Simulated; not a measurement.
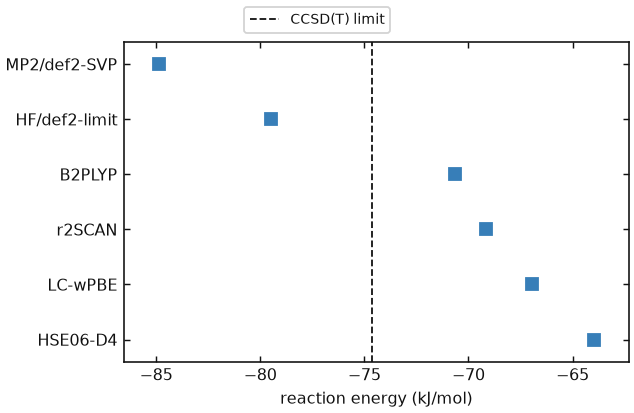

Electronic reaction energy of GaSiH₄F (F[SiH2][GaH2]) + Si₂NH₇ ([SiH3]N[SiH3]) → Si₃NH₈F (F[SiH2]N([SiH3])[SiH3]) + GaH₃ ([GaH3]) (SMILES in brackets) at several levels (functionals in def2-TZVPP unless a basis is named), isolated molecules at PBE0-D4 triple-zeta geometries, minima by their frequencies, no zero-point or thermal terms. The line is frozen-core CCSD(T) at the basis limit (MP2 extrapolated from triple and quadruple zeta, plus CCSD(T) less MP2 in a smaller set). B2PLYP holds a correlation term that converges slowly with the basis, so part of the distance to the limit is basis error. No dispersion term is added to B2PLYP, r2SCAN and LC-wPBE. The distance of MP2/def2-SVP to the limit includes basis error.

Question: What do zero-point energy and temperature add?

Answer: Zero-point change −6.5 kJ/mol; at 298.15 K and 1 bar the CCSD(T) limit plus thermal terms gives an enthalpy of reaction of −81.5 and a free energy of −68.0 kJ/mol (harmonic PBE0-D4 modes, ideal gas).

Question: Give the values.

Answer:
```csv
level,kJ/mol,less CCSD(T) limit
MP2/def2-SVP,−84.9,−10.2
HF/def2-limit,−79.5,−4.8
B2PLYP,−70.7,4.0
r2SCAN,−69.2,5.5
LC-wPBE,−67.0,7.7
HSE06-D4,−64.0,10.7
CCSD(T) limit,−74.6,0.0
```

Known limits of this run: no scalar relativity up to krypton; outer-core shells are correlated without core-valence functions, which makes the correlated values less sure; one conformer of each flexible molecule.
